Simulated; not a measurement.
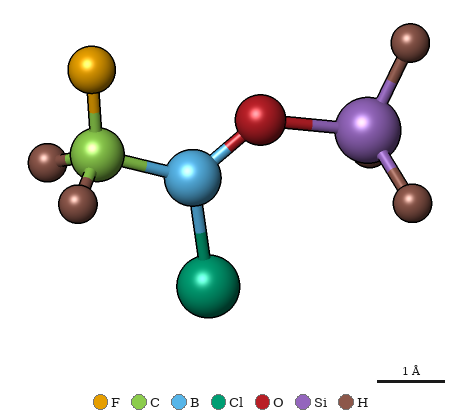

Starting structure of CH5BClFOSi. The picture is a ball-and-stick view, seen at a tilt.

The start comes from PBE-D4/def2-SVP.

All numbers below come from RKS PBE0-D4/def2-TZVP.

Input
```yaml
crystal:
  periodic: [false, false, false]
  atoms:
    - {symbol: F, position_ang: [-2.508400, -0.235037, -0.937999]}
    - {symbol: C, position_ang: [-2.020502, -0.407311, 0.348039]}
    - {symbol: B, position_ang: [-0.459711, -0.169634, 0.455535]}
    - {symbol: Cl, position_ang: [0.288023, -0.355980, 2.079283]}
    - {symbol: O, position_ang: [0.299014, 0.158199, -0.606310]}
    - {symbol: Si, position_ang: [1.978540, 0.461146, -0.726257]}
    - {symbol: H, position_ang: [-2.551082, 0.282966, 1.048276]}
    - {symbol: H, position_ang: [-2.265213, -1.435922, 0.709480]}
    - {symbol: H, position_ang: [2.222490, 0.758804, -2.172242]}
    - {symbol: H, position_ang: [2.338687, 1.642593, 0.124243]}
    - {symbol: H, position_ang: [2.743552, -0.756724, -0.301547]}
basis:
  gaussian: {orbitals: def2-TZVP}
hamiltonian: {xc: pbe0, dispersion: d4}
relax: {f_tol: 0.005, max_steps: 150}
```

Command:
```bash
dft run in.yaml --threads 4 --pin off --events-out ev --progress --plain --max-ram 10444MiB
```

> Predict the outcome.

After 7 geometry steps the energy has fallen by 5.74 kJ/mol. The largest force component goes from 0.69 to 0.0034 eV/Å. H9 moves most after the best rigid fit: 0.064 Å. By element the largest moves are H 0.064 Å, O 0.058 Å, F 0.053 Å, Cl 0.050 Å, B 0.030 Å, C 0.026 Å. Some distances before and after: O5–Si6 1.711 → 1.666 Å, C2–H7 1.117 → 1.098 Å, Si6–H10 1.500 → 1.482 Å, B3–Cl4 1.797 → 1.780 Å. Bond angles that change, for instance: B3–O5–Si6 130.7° → 133.8°. Cost: 33 s on 4 threads of Arm Neoverse V2, with other jobs on the host.

Step by step:

```
step  E − E(0), kJ/mol  largest force component, eV/Å
   0              0.00                         0.6903
   1             -4.52                         0.5543
   2             -5.53                         0.1260
   3             -5.60                         0.1084
   4             -5.71                         0.0531
   5             -5.72                         0.0347
   6             -5.73                         0.0208
   7             -5.74                         0.0034
```

Final geometry:

```xyz
11

F    -2.4554   -0.2361   -0.9411
C    -1.9946   -0.4044    0.3510
B    -0.4454   -0.1708    0.4820
Cl    0.2493   -0.3619    2.1097
O     0.3260    0.1532   -0.5548
Si    1.9544    0.4575   -0.7303
H    -2.5379    0.2858    1.0091
H    -2.2536   -1.4170    0.6859
H     2.1594    0.7563   -2.1640
H     2.3341    1.6215    0.1045
H     2.7290   -0.7412   -0.3315
```

After the run, drawn alike:

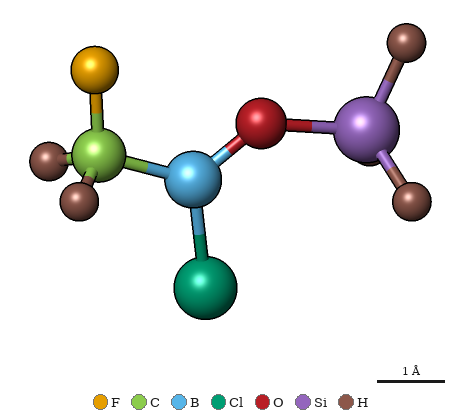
